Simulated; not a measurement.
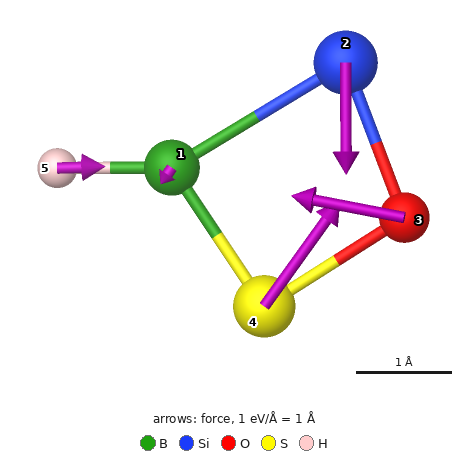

Starting geometry of BSiHSO with the computed forces as purple arrows. Style: ball-and-stick. Shown face on.

It is one of the separated reactants of a reaction.

These are results of an electronic-structure code, RKS PBE0-D4/def2-TZVP, not measurements. Settings: force threshold 0.005 eV/Å; at most 200 steps.

### What follows when this structure is relaxed?

It isn't relaxed: the largest force vector, on S4, is 1.37 eV/Å. The atoms end up moving mostly along the starting forces (cosine between the two patterns 0.96). The energy falls by 7.45 kJ/mol in 4 geometry steps. Largest force component: 1.1 eV/Å at the start, 0.0026 eV/Å at the end. S4 moves most after the best rigid fit: 0.040 Å. Largest moves by element: S 0.040 Å, Si 0.039 Å, O 0.031 Å, H 0.024 Å, B 0.003 Å. Among the contacts that change: O3–S4 1.749 → 1.689 Å, Si2–O3 1.749 → 1.706 Å, B1–Si2 2.143 → 2.113 Å, B1–H5 1.212 → 1.188 Å.

The PBE0-D4/def2-TZVP run behind this (5 atoms in its input) needed 24 s of wall time on 2 threads of Intel Xeon at 2.7 GHz. The command was `dft run in.yaml --threads 2 --pin off --events-out ev --progress --plain --max-ram 4352MiB`. The host was shared with other jobs. The program was a development build.
